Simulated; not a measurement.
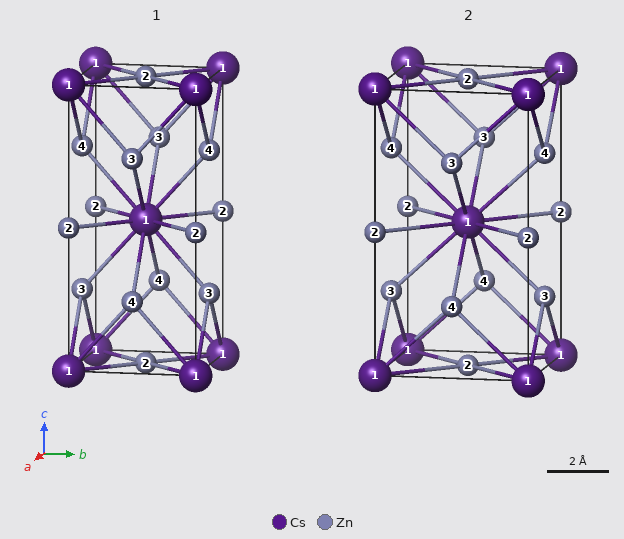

Two geometries of crystalline CsZn$_{3}$ (built on the TiAl3 (D0_22)_139 type) (coarse preliminary run), drawn at one scale. One is the start of a relaxation, the other its converged end. Style: ball-and-stick. Shown: the conventional cell (2 times the calculation's cell), slightly off an axis. Lengths and directions refer to the drawn axes.

The calculation used DFT PBE, scalar-relativistic, plane waves, PAW. Set-up: plane-wave cutoff 420 eV; k-point mesh 6 × 6 × 6; occupations gaussian; smearing width 0.1 eV; no spin polarisation; cell and atoms relaxed; force threshold 0.04 eV/Å; at most 70 steps.

**Which of the two is the end point?**

Structure 2 is the relaxed one. Case: TiAl3 (D0_22) type (I4/mmm, No. 139). Over 5 accepted moves (7 points after the start) the energy falls by 251 meV per atom. All forces vanish by symmetry, so only the cell relaxes. Pressure: 10.07 GPa at the start and −0.01 GPa at the end. The SCF was repeated twice at an unchanged geometry on a basis and grid sized afresh for the cell, which shifted the energy by 10.6 meV per atom at most. No atom moves by more than 0.005 Å relative to the cell. The volume changes by +45.4 %, with a = b 4.288 → 5.167 Å (+20.5 %), c 9.578 → 9.588 Å (+0.1 %). Among the contacts that change: Cs1–Zn2 3.032 → 3.654 Å, Cs1–Zn3 3.214 → 3.524 Å. Bond angles that change, for instance: Cs1–Zn4–Cs1 83.7° → 94.3°, Cs1–Zn4–Cs1 123.7° → 117.6°. The space group stays I4/mmm (No. 139).

Run time: the PBE cell relaxation behind this (4 atoms in its input) needed 26 s (wall time) on one thread of Intel Xeon 6975P-C (Granite Rapids), with a peak memory of 0.49 GiB. The command was `dft run input.yaml --threads 1 --pin off --max-ram 2560MiB --backend cpu --events-out ev --progress --plain --runs-dir out`. The host was shared, so the time is rough. The program was a development build.
